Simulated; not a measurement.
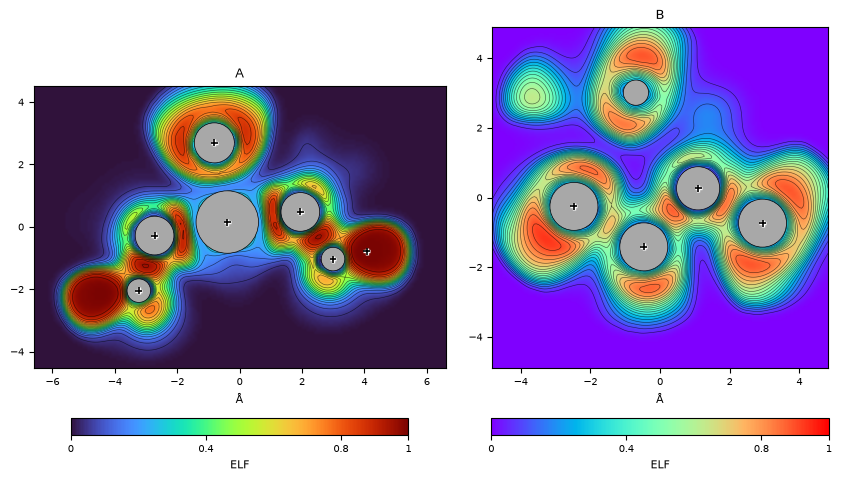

The electron localisation function of 2 systems, each on a plane through atoms (crosses mark nuclei in the plane; grey discs cover the cores).

All numbers below come from UKS PBE0-D4/def2-SVP.

System 1: C₆H₁₈Br₂P₂Pd (triplet), the plane of atoms Br2, Pd1 and P3. Geometry: PBE-D4/def2-SVP; core potentials replace the inner electrons of Pd.

```xyz
29

Pd    0.0007    0.0001   -0.0366
Br    2.1178    0.0032    1.4223
P     0.0022    2.3682   -0.1351
C    -0.0432    3.0756    1.5588
C     1.4824    3.1553   -0.8988
C    -1.4361    3.1547   -0.9762
H    -0.0445    4.1845    1.5370
H     0.8413    2.7012    2.1118
H    -0.9544    2.6981    2.0640
H     2.3803    2.7531   -0.3878
H     1.5379    2.8833   -1.9717
H     1.4564    4.2601   -0.7981
H    -1.4346    2.8819   -2.0503
H    -2.3601    2.7532   -0.5136
H    -1.4162    4.2596   -0.8756
Br   -2.1743   -0.0054    1.3343
P     0.0034   -2.3678   -0.1378
C    -1.4438   -3.1541   -0.9631
C     1.4752   -3.1534   -0.9197
C    -0.0213   -3.0776    1.5555
H    -1.4219   -4.2590   -0.8629
H    -1.4549   -2.8807   -2.0371
H    -2.3621   -2.7526   -0.4891
H     1.5182   -2.8794   -1.9926
H     2.3793   -2.7525   -0.4188
H     1.4512   -4.2584   -0.8213
H     0.8681   -2.7007    2.0985
H    -0.9280   -2.7039    2.0719
H    -0.0190   -4.1864    1.5323
```

System 2: P₃Se₇ (doublet), the plane of atoms P3, Se8 and Se7. Geometry: r2SCAN-D4/def2-SVP.

```yaml
atoms:
  - { symbol: P, position_ang: [1.3833, -2.3190, 0.0369] }
  - { symbol: P, position_ang: [0.5377, 0.9097, -1.3479] }
  - { symbol: P, position_ang: [-1.4227, 1.0650, -0.1967] }
  - { symbol: Se, position_ang: [1.8057, 1.1774, 0.6029] }
  - { symbol: Se, position_ang: [-3.0324, 1.7935, -1.3354] }
  - { symbol: Se, position_ang: [-0.7214, 2.3892, 1.4033] }
  - { symbol: Se, position_ang: [-0.2503, -1.7976, 1.6480] }
  - { symbol: Se, position_ang: [-2.0726, -1.0413, 0.4315] }
  - { symbol: Se, position_ang: [3.0241, -0.9000, 0.6541] }
  - { symbol: Se, position_ang: [0.7486, -1.2769, -1.8967] }
```

### Which map belongs to which system?

Panel A is system 1, C₆H₁₈Br₂P₂Pd: the plane holds Pd, Br, P, C and H. C–P (1.84 Å): the ELF peaks at about 0.95 between the atoms, as expected for a covalent bond. Panel B is system 2, P₃Se₇: the plane holds P and Se. P–Se (2.10 Å): the ELF peaks at about 0.85 between the atoms; a covalent bond.

Run times: of two timed runs behind this (PBE0-D4/def2-SVP single point; inputs of 10 to 29 atoms), the shorter took 48 s of wall time and the longer 95 s, on 6 threads of Intel Xeon at 2.5 GHz. Launch command: `dft run in.yaml --threads 6 --pin off --events-out ev --progress --plain --max-ram 7833MiB`. The hosts were shared, so the times are rough. The program was a development build.
